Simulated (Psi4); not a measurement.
**Single-point calculation, with input and output: C2H5B**

- system: C2H5B
- method: TPSS/def2-TZVPD, RKS (Psi4 1.11)

The geometry comes from this level: PBE0-D4/def2-TZVP.

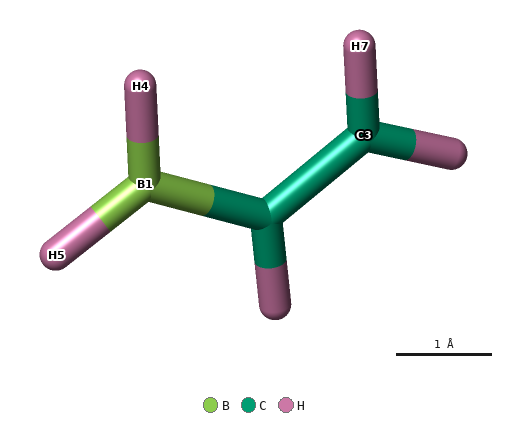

*The structure as given in the input (stick view, seen at a tilt; atoms are numbered from 1 in the order of the input).*

Bond lengths as drawn: B–C 1.53 Å, B–H 1.20 Å, C–C 1.34 Å and C–H 1.09 Å.

### The input (job.py)
```python
import psi4

psi4.set_memory('1600 MB')
psi4.set_num_threads(1)
psi4.set_output_file('output.dat', False)

mol = psi4.geometry("""
B     -1.17011842     1.65596700    -1.31128096
C      0.60849181     0.51684010     0.67557709
C      0.86832915    -1.99233825     0.87966751
H     -2.31756012     0.25681378    -2.67358452
H     -1.44148309     3.88962328    -1.53710323
H      1.69584022     1.69980865     1.96021291
H     -0.17517761    -3.25505325    -0.35791413
H      2.10572182    -2.87956467     2.25916758
units bohr
symmetry c1
""")

psi4.set_options({
    'basis': 'def2-TZVPD',
    'puream': True,
    'scf_type': 'df',
    'dft_radial_points': 99,
    'dft_spherical_points': 590,
    'df_basis_scf': 'cc-pvtz-jkfit',
})

e_tot = psi4.energy("tpss", molecule=mol)
print('E =', round(e_tot, 9))
```

Run on 1 thread of Intel Xeon (Granite Rapids), 64 GiB of memory available, shared host.

Run as:
```bash
python job.py
```

### The program's output
```
Psi4 1.11 release

   => Loading Basis Set <=

    Name: DEF2-TZVPD
    Role: ORBITAL
    Keyword: BASIS

         ---------------------------------------------------------
                                   SCF
                              RKS Reference
                        1 Threads,   1525 MiB Core
         ---------------------------------------------------------

  ==> Geometry <==

    Molecular point group: c1
    Full point group: C1

    Geometry (in Bohr), charge = 0, multiplicity = 1:

       Center              X                  Y                   Z               Mass
    ------------   -----------------  -----------------  -----------------  -----------------
         B           -1.287625239278     1.650113091765    -1.408031034586    11.009305360000
         C            0.490984990722     0.510986191765     0.578827015414    12.000000000000
         C            0.750822330722    -1.998192158235     0.782917435414    12.000000000000
         H           -2.435066939278     0.250959871765    -2.770334594586     1.007825032230
         H           -1.558989909278     3.883769371765    -1.633853304586     1.007825032230
         H            1.578333400722     1.693954741765     1.863462835414     1.007825032230
         H           -0.292684429278    -3.260907158235    -0.454664204586     1.007825032230
         H            1.988215000722    -2.885418578235     2.162417505414     1.007825032230

  Running in c1 symmetry.

  Rotational constants: A =      1.61635  B =      0.34203  C =      0.28229 [cm^-1]
  Rotational constants: A =  48457.09695  B =  10253.66079  C =   8462.88932 [MHz]
  Nuclear repulsion =   58.087442239665663

  Charge       = 0
  Multiplicity = 1
  Electrons    = 22
  Nalpha       = 11
  Nbeta        = 11

  ==> Algorithm <==

  SCF Algorithm Type is DF.
  DIIS enabled.
  MOM disabled.
  Fractional occupation disabled.
  Guess Type is SAD.
  Energy threshold   = 1.00e-06
  Density threshold  = 1.00e-06
  Integral threshold = 1.00e-12

  ==> Primary Basis <==

  Basis Set: DEF2-TZVPD
    Blend: DEF2-TZVPD
    Number of shells: 64
    Number of basis functions: 156
    Number of Cartesian functions: 174
    Spherical Harmonics?: true
    Max angular momentum: 3

  ==> DFT Potential <==

   => LibXC <=

    Version 7.1.2

   => Composite Functional: TPSS <=

    TPSS Meta-GGA XC Functional

    Deriv               =              1
    GGA                 =           TRUE
    Meta                =           TRUE

    Exchange Hybrid     =          FALSE
    MP2 Hybrid          =          FALSE

   => Exchange Functionals <=

    1.0000   XC_MGGA_X_TPSS

   => Correlation Functionals <=

    1.0000   XC_MGGA_C_TPSS

   => LibXC Density Thresholds  <==

    XC_MGGA_C_TPSS:  1.00E-15
    XC_MGGA_X_TPSS:  1.00E-15

   => Molecular Quadrature <=

    Radial Scheme          =       TREUTLER
    Pruning Scheme         =           NONE
    Nuclear Scheme         =       TREUTLER

    Blocking Scheme        =         OCTREE
    BS radius alpha        =              1
    Pruning alpha          =              1
    Radial Points          =             99
    Spherical Points       =            590
    Total Points           =         447843
    Total Blocks           =           3175
    Max Points             =            256
    Max Functions          =            155
    Weights Tolerance      =       1.00E-15

   => Loading Basis Set <=

    Name: CC-PVTZ-JKFIT
    Role: JKFIT
    Keyword: DF_BASIS_SCF

  ==> Integral Setup <==

  DFHelper Memory: AOs need 0.076 GiB; user supplied 0.076 GiB.
  SCF_SUBTYPE=INCORE selected. In-core MEM_DF algorithm will be used.
  Using in-core AOs.

  ==> MemDFJK: Density-Fitted J/K Matrices <==

    J tasked:                   Yes
    K tasked:                    No
    wK tasked:                   No
    Memory [MiB]:                78
    Algorithm:                 Core
    Schwarz Cutoff:           1E-12
    Mask sparsity (%):       0.2055
    Fitting Condition:        1E-10

   => Auxiliary Basis Set <=

  Basis Set: CC-PVTZ-JKFIT
    Blend: CC-PVTZ-JKFIT
    Number of shells: 125
    Number of basis functions: 387
    Number of Cartesian functions: 463
    Spherical Harmonics?: true
    Max angular momentum: 4

  Cached 20.0% of DFT collocation blocks in 0.924 [GiB].

  Minimum eigenvalue in the overlap matrix is 9.4477980776E-06.
  Reciprocal condition number of the overlap matrix is 8.3060335874E-07.
    Using symmetric orthogonalization.

  ==> Pre-Iterations <==

  SCF Guess: Superposition of Atomic Densities via on-the-fly atomic UHF (no occupation information).

   -------------------------
    Irrep   Nso     Nmo
   -------------------------
     A        156     156
   -------------------------
    Total     156     156
   -------------------------

  ==> Iterations <==

                           Total Energy        Delta E     RMS |[F,P]|

   @DF-RKS iter SAD:  -103.32553425271101   -1.03326e+02   0.00000e+00
   @DF-RKS iter   1:  -103.70472888630380   -3.79195e-01   5.30286e-03 ADIIS/DIIS
   @DF-RKS iter   2:  -103.23084057587972    4.73888e-01   7.40049e-03 ADIIS/DIIS
   @DF-RKS iter   3:  -104.07756165569896   -8.46721e-01   6.88803e-04 ADIIS/DIIS
   @DF-RKS iter   4:  -104.08008784364880   -2.52619e-03   5.82548e-04 ADIIS/DIIS
   @DF-RKS iter   5:  -104.08354996438756   -3.46212e-03   2.56883e-04 ADIIS/DIIS
   @DF-RKS iter   6:  -104.08450621994587   -9.56256e-04   5.82766e-05 DIIS
   @DF-RKS iter   7:  -104.08456225187386   -5.60319e-05   5.17007e-06 DIIS
   @DF-RKS iter   8:  -104.08456259736316   -3.45489e-07   1.49014e-06 DIIS
   @DF-RKS iter   9:  -104.08456263357097   -3.62078e-08   2.13115e-07 DIIS
  Energy and wave function converged.

  ==> Post-Iterations <==

   Electrons on quadrature grid:
      Ntotal   =   22.0000002705 ; deviation = 2.705e-07

    Orbital Energies [Eh]
    ---------------------

    Doubly Occupied:

       1A    -10.013192     2A     -9.978580     3A     -6.585026
       4A     -0.720511     5A     -0.548286     6A     -0.462305
       7A     -0.414655     8A     -0.366497     9A     -0.295681
      10A     -0.293243    11A     -0.273545

    Virtual:

      12A     -0.105688    13A      0.003859    14A      0.005757
      15A      0.026263    16A      0.027211    17A      0.066571
      18A      0.074432    19A      0.089682    20A      0.091863
      21A      0.111513    22A      0.112000    23A      0.118707
      24A      0.139271    25A      0.144453    26A      0.163081
      27A      0.166029    28A      0.173816    29A      0.201872
      30A      0.202834    31A      0.206678    32A      0.228701
      33A      0.229966    34A      0.232404    35A      0.240091
      36A      0.251242    37A      0.270417    38A      0.289257
      39A      0.297288    40A      0.313419    41A      0.317720
      42A      0.322353    43A      0.332377    44A      0.333553
      45A      0.346852    46A      0.352798    47A      0.363018
      48A      0.380980    49A      0.392130    50A      0.398663
      51A      0.412873    52A      0.421048    53A      0.421490
      54A      0.441960    55A      0.464700    56A      0.491147
      57A      0.496614    58A      0.503625    59A      0.523123
      60A      0.561308    61A      0.566805    62A      0.598029
      63A      0.623661    64A      0.635253    65A      0.649986
      66A      0.665095    67A      0.675317    68A      0.682651
      69A      0.697140    70A      0.703897    71A      0.731071
      72A      0.775299    73A      0.788046    74A      0.838063
      75A      0.843359    76A      0.897613    77A      0.920364
      78A      0.994791    79A      1.021242    80A      1.096094
      81A      1.126225    82A      1.137587    83A      1.152937
      84A      1.172958    85A      1.198087    86A      1.273574
      87A      1.307203    88A      1.377884    89A      1.419768
      90A      1.547933    91A      1.573488    92A      1.620155
      93A      1.679074    94A      1.774754    95A      1.799697
      96A      1.812056    97A      1.825893    98A      1.854311
      99A      1.858210   100A      1.891173   101A      1.891884
     102A      1.923662   103A      1.937011   104A      1.997250
     105A      2.002541   106A      2.015451   107A      2.057436
     108A      2.133673   109A      2.134924   110A      2.199984
     111A      2.258921   112A      2.272497   113A      2.350002
     114A      2.386321   115A      2.427649   116A      2.468902
     117A      2.475875   118A      2.500407   119A      2.565281
     120A      2.658998   121A      2.673082   122A      2.715349
     123A      2.826425   124A      2.903897   125A      2.918065
     126A      2.941802   127A      2.952236   128A      3.072832
     129A      3.079528   130A      3.120743   131A      3.124209
     132A      3.162858   133A      3.172937   134A      3.258914
     135A      3.263989   136A      3.360200   137A      3.451815
     138A      3.469341   139A      3.476611   140A      3.532336
     141A      3.568616   142A      3.596060   143A      3.736194
     144A      3.835047   145A      3.840359   146A      4.027346
     147A      4.206223   148A      4.371893   149A      4.382424
     150A      4.595921   151A      4.695200   152A      4.769733
     153A      5.063301   154A     14.834378   155A     22.272891
     156A     22.744189

    Final Occupation by Irrep:
              A
    DOCC [    11 ]
    NA   [    11 ]
    NB   [    11 ]

  @DF-RKS Final Energy:  -104.08456263357097

   => Energetics <=

    Nuclear Repulsion Energy =             58.0874422396656627
    One-Electron Energy =                -252.9131704403517062
    Two-Electron Energy =                 107.5216039860468413
    DFT Exchange-Correlation Energy =     -16.7804384189317553
    Empirical Dispersion Energy =           0.0000000000000000
    VV10 Nonlocal Energy =                  0.0000000000000000
    Total Energy =                       -104.0845626335709682

Computation Completed

Properties will be evaluated at   0.000000,   0.000000,   0.000000 [a0]

Properties computed using the SCF density matrix

 Multipole Moments:

 ------------------------------------------------------------------------------------
     Multipole            Electronic (a.u.)      Nuclear  (a.u.)        Total (a.u.)
 ------------------------------------------------------------------------------------

 L = 1.  Multiply by 2.5417464519 to convert [e a0] to [Debye]
 Dipole X            :         -0.0208825            0.2925249            0.2716424
 Dipole Y            :          0.6276733           -0.9903121           -0.3626388
 Dipole Z            :         -0.0007226            0.2973398            0.2966171
 Magnitude           :                                                    0.5415516

 ------------------------------------------------------------------------------------

	total time  =         42 seconds =       0.70 minutes
```

### Standard output
```
E = -104.084562634
```

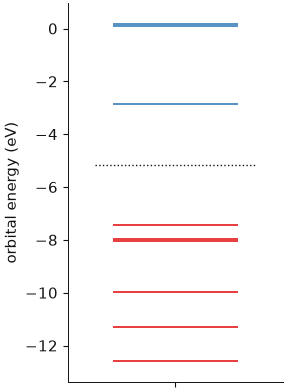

*Orbital energies near the frontier; the dotted line parts filled from empty levels, and levels within 0.02 eV of each other stand side by side.*

Highest filled −7.44 eV, lowest empty −2.88 eV, 4.56 eV apart.

### Key numbers

```csv
quantity,value
outcome,converged
total energy,−104.084563 hartree
basis functions,156
HOMO,−7.44 eV
LUMO,−2.88 eV
dipole moment,1.38 D
wall time,43 s
peak memory,1.3 GiB
```
